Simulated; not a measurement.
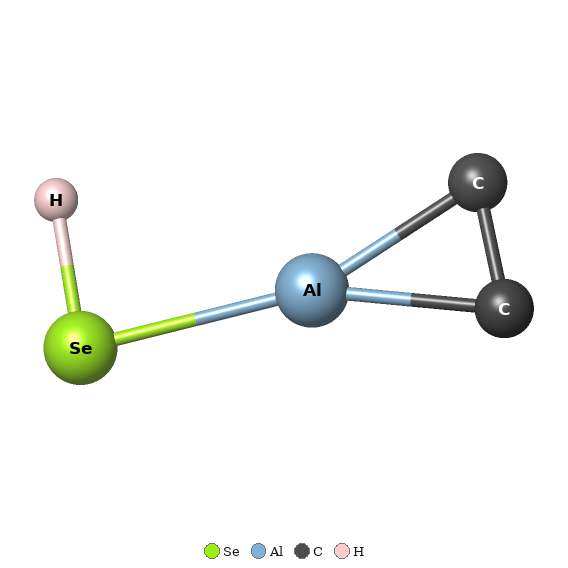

Computed geometry: PBE0-D4/def2-TZVP optimisation. No frequency run is at hand to confirm it as a minimum. Level of theory: RKS PBE0-D4/def2-TZVPP.

**What is the HOMO energy (Kohn–Sham orbital)?**

−7.25 eV.

**Estimate the HOMO–LUMO gap.**

5.15 eV.

Cost: the PBE0-D4/def2-TZVPP run behind this (5 atoms in its input) took 1.9 s of wall time on 2 threads of Intel Xeon Platinum 8559C. The host was shared with other jobs. The program was a development build.
